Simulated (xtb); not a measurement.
# CH8N2Si (SMILES CNN[SiH3]): levels of theory compared

We compute a comparison of 3 runs (GFN2-xTB, GFN0-xTB, GFN1-xTB) of CH8N2Si. 

The calculation is run with xtb 6.7.1.

5 further runs of the same task are left out: 1 that didn't finish, 4 set aside as unsound or not needed.

**1. Starting point**

CH8N2Si: 12 atoms, total charge 0, spin state singlet. As SMILES, `CNN[SiH3]`. The coordinates come from a GFN2-xTB relaxation. This is one conformer, not always the lowest.

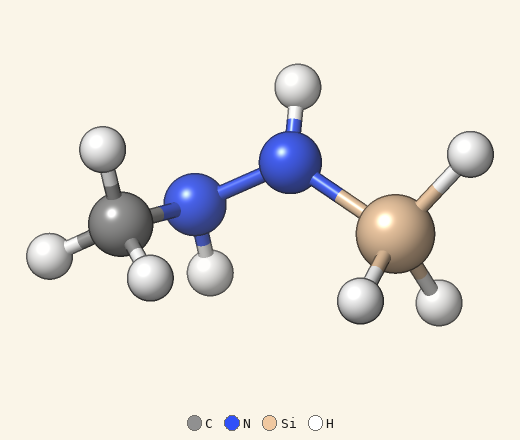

Viewed from a chosen angle; carbon grey, nitrogen blue, silicon light orange, hydrogen white.

**2. Energy and forces at GFN2-xTB (run 1)**

mol.coord reads:

```
$coord
     -1.044924060612      3.056858773717      0.747934702866  c
     -0.380042820923      1.584308588364     -1.473702918289  n
      1.419959107305     -0.314582707966     -0.902098560113  n
      0.744986730111     -3.300992491758      0.175498865194  si
     -2.425879220705      4.473945497313      0.189142687814  h
      0.655545992633      4.001513966156      1.419335497684  h
     -1.818370066160      1.915974420497      2.294467665998  h
     -1.962839628388      0.755153456662     -2.189398893469  h
      3.096561919596      0.105654587628     -1.706309306970  h
     -0.810957069122     -4.743968463261     -1.622707823216  h
      3.223797179567     -4.444635845120      0.534225575432  h
     -0.697838063302     -3.089210884971      2.533612507070  h
$end
```

Run with:

```console
$ xtb mol.coord --grad -c 0 --json --gfn2 > mol.out
```

The program printed:

```text
* xtb version 6.7.1
[...]
          :  # basis functions                  30          :
[...]
          :  # electrons                        26          :
[...]
          :  Hamiltonian                  GFN2-xTB          :
[...]
          :  net charge                          0          :
          :  unpaired electrons                  0          :
[...]
   *** convergence criteria satisfied after 12 iterations ***
[...]
         ::                     SUMMARY                     ::
         :::::::::::::::::::::::::::::::::::::::::::::::::::::
         :: total energy             -13.774618239104 Eh    ::
         :: gradient norm              0.000920037940 Eh/a0 ::
         :: HOMO-LUMO gap              4.955197695869 eV    ::
         ::.................................................::
         :: SCC energy               -13.922701183336 Eh    ::
         :: -> isotropic ES            0.024184342463 Eh    ::
         :: -> anisotropic ES          0.003531637776 Eh    ::
         :: -> anisotropic XC          0.014015148190 Eh    ::
         :: -> dispersion             -0.006504570112 Eh    ::
         :: repulsion energy           0.148082944232 Eh    ::
         :: add. restraining           0.000000000000 Eh    ::
         :: total charge              -0.000000000000 e     ::
         :::::::::::::::::::::::::::::::::::::::::::::::::::::
[...]
        13        2.0000           -0.3547206              -9.6524 (HOMO)
        14                         -0.1726204              -4.6972 (LUMO)
[...]
     #   Z          covCN         q      C6AA      α(0)
     1   6 c        3.689    -0.034    21.370     6.616
     2   7 n        2.759    -0.192    25.153     7.449
     3   7 n        2.667    -0.279    27.208     7.747
     4  14 si       3.589     0.457    99.325    19.152
     5   1 h        0.925     0.043     2.407     2.426
     6   1 h        0.925     0.048     2.348     2.396
     7   1 h        0.924     0.019     2.749     2.593
     8   1 h        0.860     0.126     1.580     1.969
     9   1 h        0.861     0.147     1.421     1.867
    10   1 h        0.916    -0.110     5.934     3.810
    11   1 h        0.920    -0.119     6.276     3.918
    12   1 h        0.917    -0.106     5.792     3.764
[...]
          | TOTAL ENERGY              -13.774618239104 Eh   |
          | GRADIENT NORM               0.000920037940 Eh/α |
          | HOMO-LUMO GAP               4.955197695869 eV   |
           -------------------------------------------------
[...]
```

Standard error:

```text
normal termination of xtb
```

Wall time 0.047 s (1 thread of AMD EPYC 7R43 (Zen 3), shared host).

**3. Energy and gradient at GFN0-xTB (run 2)**

struc.tmol reads:

```
$coord
     -1.044924060612      3.056858773717      0.747934702866  c
     -0.380042820923      1.584308588364     -1.473702918289  n
      1.419959107305     -0.314582707966     -0.902098560113  n
      0.744986730111     -3.300992491758      0.175498865194  si
     -2.425879220705      4.473945497313      0.189142687814  h
      0.655545992633      4.001513966156      1.419335497684  h
     -1.818370066160      1.915974420497      2.294467665998  h
     -1.962839628388      0.755153456662     -2.189398893469  h
      3.096561919596      0.105654587628     -1.706309306970  h
     -0.810957069122     -4.743968463261     -1.622707823216  h
      3.223797179567     -4.444635845120      0.534225575432  h
     -0.697838063302     -3.089210884971      2.533612507070  h
$end
```

Run with:

```console
$ xtb --grad --gfn0 -- struc.tmol > xtb.out
```

The program printed:

```text
* xtb version 6.7.1
[...]
          :  # basis functions                  38          :
[...]
          :  # electrons                        26          :
[...]
 Zeroth order Hamiltonian       ...        0 min,  0.000 sec (  9.822%)
[...]
         ::                     SUMMARY                     ::
         :::::::::::::::::::::::::::::::::::::::::::::::::::::
         :: total energy             -14.270418483698 Eh    ::
         :: gradient norm              0.021455940711 Eh/a0 ::
         :: HOMO-LUMO gap              5.247126053338 eV    ::
         ::.................................................::
         :: H0 energy                -14.295737266371 Eh    ::
         :: repulsion energy           0.162528260576 Eh    ::
         :: electrostat energy        -0.121614665119 Eh    ::
         :: -> Gsolv                   0.000000000000 Eh    ::
         ::    -> Gsasa                0.000000000000 Eh    ::
         ::    -> Gshift               0.000000000000 Eh    ::
         :: dispersion energy         -0.002805324443 Eh    ::
         :: short-range corr.         -0.012789488340 Eh    ::
         :: add. restraining           0.000000000000 Eh    ::
         :: total charge              -0.000000000000 e     ::
         :::::::::::::::::::::::::::::::::::::::::::::::::::::
[...]
        13        2.0000           -0.4215848             -11.4719 (HOMO)
        14                         -0.2287564              -6.2248 (LUMO)
[...]
     #   Z          covCN         q      C6AA      α(0)
     1   6 c        3.689     0.039    22.472     6.862
     2   7 n        2.759    -0.508    31.371     8.386
     3   7 n        2.667    -0.780    40.681     9.549
     4  14 si       3.589     0.625   134.076    21.475
     5   1 h        0.925     0.051     2.302     2.373
     6   1 h        0.925     0.100     1.781     2.087
     7   1 h        0.924     0.066     2.135     2.285
     8   1 h        0.860     0.309     0.687     1.299
     9   1 h        0.861     0.377     0.523     1.133
    10   1 h        0.916    -0.094     5.350     3.618
    11   1 h        0.920    -0.097     5.450     3.651
    12   1 h        0.917    -0.087     5.144     3.547
[...]
          | TOTAL ENERGY              -14.270418483698 Eh   |
          | GRADIENT NORM               0.021455940711 Eh/α |
          | HOMO-LUMO GAP               5.247126053338 eV   |
           -------------------------------------------------
[...]
```

Standard error:

```text
normal termination of xtb
```

Run time: 0.043 s. Hardware: 1 thread of AMD EPYC 7R43 (Zen 3), shared host.

**4. The energy at GFN1-xTB (run 3)**

input.inp reads:

```
$chrg 0
$spin 0
$scc
   broydamp=0.05
$end
```

geo.gen reads:

```
12 C
 C N Si H
   1  1     -0.55295000      1.61762000      0.39579000
   2  2     -0.20111000      0.83838000     -0.77985000
   3  2      0.75141000     -0.16647000     -0.47737000
   4  3      0.39423000     -1.74681000      0.09287000
   5  4     -1.28372000      2.36751000      0.10009000
   6  4      0.34690000      2.11751000      0.75108000
   7  4     -0.96224000      1.01389000      1.21418000
   8  4     -1.03869000      0.39961000     -1.15858000
   9  4      1.63863000      0.05591000     -0.90294000
  10  4     -0.42914000     -2.51040000     -0.85870000
  11  4      1.70596000     -2.35200000      0.28270000
  12  4     -0.36928000     -1.63474000      1.34073000
```

Run with:

```console
$ xtb --scc -I input.inp --wbo --gfn1 -- geo.gen > xtb.out 2> xtb.err
```

The program printed:

```text
* xtb version 6.7.1
[...]
          :  # basis functions                  38          :
[...]
          :  # electrons                        26          :
[...]
          :  Hamiltonian                  GFN1-xTB          :
[...]
          :  net charge                          0          :
          :  unpaired electrons                  0          :
[...]
   *** convergence criteria satisfied after 14 iterations ***
[...]
         ::                     SUMMARY                     ::
         :::::::::::::::::::::::::::::::::::::::::::::::::::::
         :: total energy             -14.683123085138 Eh    ::
         :: gradient norm              0.041463984436 Eh/a0 ::
         :: HOMO-LUMO gap              5.595407192753 eV    ::
         ::.................................................::
         :: SCC energy               -14.822810679704 Eh    ::
         :: -> electrostatic           0.022288943887 Eh    ::
         :: repulsion energy           0.143360632555 Eh    ::
         :: dispersion energy         -0.003673037989 Eh    ::
         :: halogen bond corr.         0.000000000000 Eh    ::
         :: add. restraining           0.000000000000 Eh    ::
         :: total charge              -0.000000000000 e     ::
         :::::::::::::::::::::::::::::::::::::::::::::::::::::
[...]
        13        2.0000           -0.3913662             -10.6496 (HOMO)
        14                         -0.1857388              -5.0542 (LUMO)
[...]
     #   Z sym  total        # sym  WBO       # sym  WBO       # sym  WBO
 ---------------------------------------------------------------------------
     1   6 C    3.978 --     2 N    0.991     6 H    0.990     5 H    0.988
                             7 H    0.978
     2   7 N    3.004 --     1 C    0.991     8 H    0.953     3 N    0.947
     3   7 N    3.268 --     4 Si   1.343     2 N    0.947     9 H    0.911
     4  14 Si   4.284 --     3 N    1.343    11 H    0.941    12 H    0.941
                            10 H    0.938
     5   1 H    1.011 --     1 C    0.988
     6   1 H    1.017 --     1 C    0.990
     7   1 H    1.007 --     1 C    0.978
     8   1 H    0.975 --     2 N    0.953
     9   1 H    0.972 --     3 N    0.911
    10   1 H    0.989 --     4 Si   0.938
    11   1 H    0.989 --     4 Si   0.941
[...]
          | TOTAL ENERGY              -14.683123085138 Eh   |
          | GRADIENT NORM               0.041463984436 Eh/α |
          | HOMO-LUMO GAP               5.595407192753 eV   |
           -------------------------------------------------
[...]
```

Standard error:

```text
normal termination of xtb
```

Wall time 0.047 s (1 thread of AMD EPYC 7R43 (Zen 3), shared host).

**5. The series**

```
run     level      task  broyden damping  energy (Eh)  dipole moment (D)  HOMO energy (eV)  LUMO energy (eV)  wall time
  1  GFN2-xTB  gradient                –   -13.774618               0.52             -9.65             -4.70    0.047 s
  2  GFN0-xTB  gradient                –   -14.270418               0.68            -11.47             -6.22    0.043 s
  3  GFN1-xTB    energy             0.05   -14.683123               0.64            -10.65             -5.05    0.047 s
```

**6. Outcome**

| quantity | value |
| --- | --- |
| run 3: total energy | -14.68312 Eh |
| run 3: dipole moment | 0.64 D |
| run 3: HOMO energy | -10.65 eV |
| run 3: LUMO energy | -5.05 eV |
| run 3: HOMO–LUMO gap | 5.60 eV |
| run 3: dispersion energy | -9.64 kJ/mol |

The dipole moment (its size) runs from 0.52 D (GFN2-xTB) to 0.68 D (GFN0-xTB). The HOMO–LUMO gap runs from 4.96 eV (GFN2-xTB) to 5.60 eV (GFN1-xTB). Force-field and semi-empirical energies have zeros of their own, so their totals don't compare. All runs together took 0.14 s, the longest 0.047 s.
